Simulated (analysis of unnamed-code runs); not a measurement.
# Configuration-coordinate diagram: Ag_Na in NaCl

Ag on a Na site (Ag_Na) in NaCl (Fm3̄m), neutral, in a supercell of 64 atoms. The excited state was held by fixing the occupations (ΔSCF, LDA). Points are runs on the straight line between the two relaxed structures, lines harmonic fits. The two panels have one scale, with a break between them.

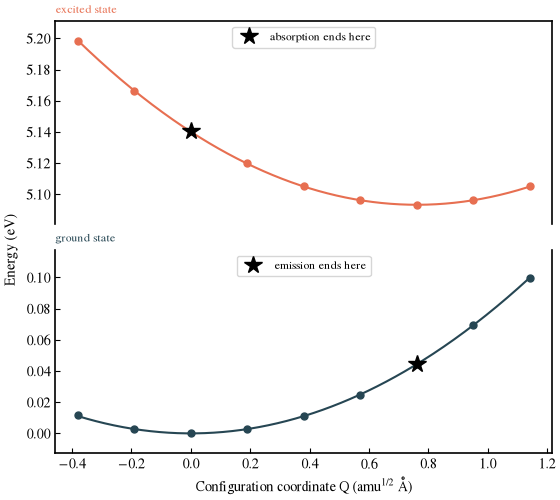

The two minima lie 0.76 amu¹ᐟ² Å apart, and the upper one is 5.09 eV higher. Absorption, straight up from the ground state's minimum, takes 5.14 eV and emission gives back 5.05 eV, so the Stokes shift is 0.09 eV. The zero-phonon line between the minima is at 5.09 eV. The curvatures amount to vibrations of 25 meV below and 26 meV above; with the relaxation energies of 0.04 and 0.05 eV this gives Huang–Rhys factors of 1.8 and 1.8. The diagram follows a single effective mode.

Unless a measurement is named, the values are calculated.

Measured cost of this study's runs, whether or not they are used above, all on 4 threads of Arm Neoverse V1, shared host:

| run | level | formula | atoms | charge | k-mesh | cutoff | runs | wall time |
| --- | --- | --- | --- | --- | --- | --- | --- | --- |
| relaxation of atoms | LDA | Na31AgCl32 | 64 | 0 | 1×1×1 | 420 eV | 1 | 32 s |
| relaxation of atoms | LDA, spin-polarised | Na31AgCl32 | 64 | +1 | 1×1×1 | 420 eV | 1 | 3.6 min |
| write-host-input (post-processing) | LDA | NaCl | 2 | 0 | – | – | 2 | 0.75 to 1 s each |
| SCF | LDA | NaCl | 8 in the unit cell | 0 | 1×1×1 | 420 eV | 1 | 14 s |
| SCF | LDA | Na31AgCl32 | 64 | 0 | 1×1×1 | 420 eV | 2 | 13 to 16 s each |
| SCF and fields at the nuclei | LDA, spin-polarised | Na31AgCl32 | 64 | +1 | 1×1×1 | 420 eV | 1 | 48 s |
| SCF | LDA | NaCl | 64 | 0 | 1×1×1 | 420 eV | 1 | 15 s |
| SCF and bands | LDA | NaCl | 2 | 0 | 9×9×9 | 420 eV | 1 | 0.75 s |
| place-levels (post-processing) | LDA | Na31AgCl32 | 64 | 0 | – | – | 1 | 0.28 s |
| SCF, from a saved state | LDA, spin-polarised | Na31AgCl32 | 64 | 0 | 1×1×1 | 420 eV | 22 | 4 to 49 s each |
| relaxation of atoms, from a saved state | LDA, spin-polarised | Na31AgCl32 | 64 | 0 | 1×1×1 | 420 eV | 1 | 92 s |

Each time is that of one step. Some steps read the files of earlier runs, which need not all be listed here.
